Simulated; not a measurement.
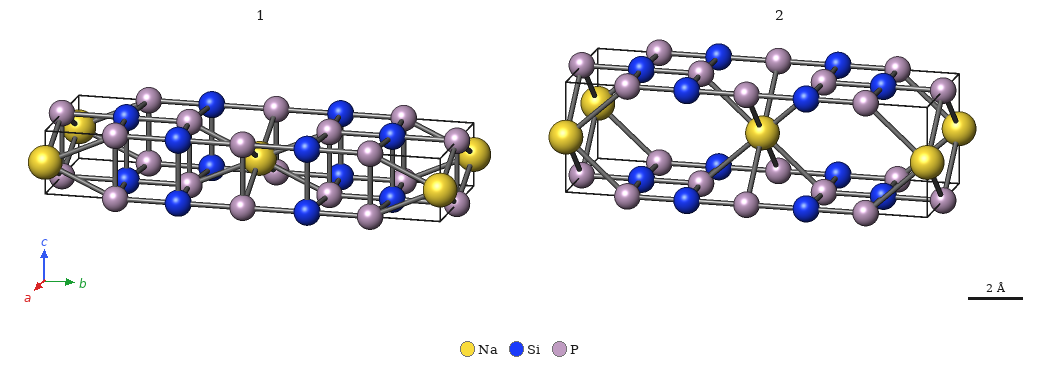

Two geometries of crystalline NaSi$_{2}$P$_{3}$ (built on the SrCu2O3-65 type type), drawn at one scale. One is the start of a relaxation, the other its converged end. Style: ball-and-stick. Shown: the conventional cell (2 times the calculation's cell), slightly off an axis. Lengths and directions refer to the drawn axes.

The calculation used DFT, PBEsol, plane waves, PAW. Set-up: plane-wave cutoff 420 eV; k-point mesh 6 × 6 × 6; occupations fermi dirac; smearing width 0.03 eV; no spin polarisation; cell and atoms relaxed; force threshold 0.01 eV/Å; at most 120 steps.

### Which of the two is the end point?

Structure 1 is the relaxed one. The energy falls by 2.490 eV per cell of the calculation in 18 accepted moves (20 points after the start). The largest force component goes from 0.23 to 0.0002 eV/Å. The pressure goes from −4.48 to 0.00 GPa. At 2 points the geometry stayed and the basis and grid were re-selected for the new cell (energy shift of 2.3 meV per cell of the calculation at most each time). The largest moves relative to the cell, 0.11 Å, are those of P atoms. Largest moves by element: P 0.11 Å, Si 0.03 Å. Na stays in place. Cell: a 4.802 → 5.056 Å (+5.3 %), b 13.990 → 15.295 Å (+9.3 %), c 4.283 → 2.454 Å (−42.7 %). Volume −34.1 %. Some distances before and after: P–P 4.283 → 2.454 Å, Si–Si 4.283 → 2.454 Å, Na–Na 4.283 → 2.454 Å, Na–P 3.217 → 2.810 Å. Among the angles between lasting bonds that change: Na–P–Na 96.5° → 128.2°, Na–P–Si 138.0° → 155.7°, Si–P–Si 176.6° → 170.2°. The space group stays Cmmm (No. 65).

The PBEsol relaxation behind this (6 atoms in its input) took 74 s of wall time on 2 threads of Arm Neoverse V2, with a peak memory of 0.49 GiB. Launch command: `dft run input.yaml --threads 2 --pin off --max-ram 2211MiB --backend cpu --events-out ev --progress --plain --runs-dir out`. The host was shared, so the time is rough. The program was a development build.
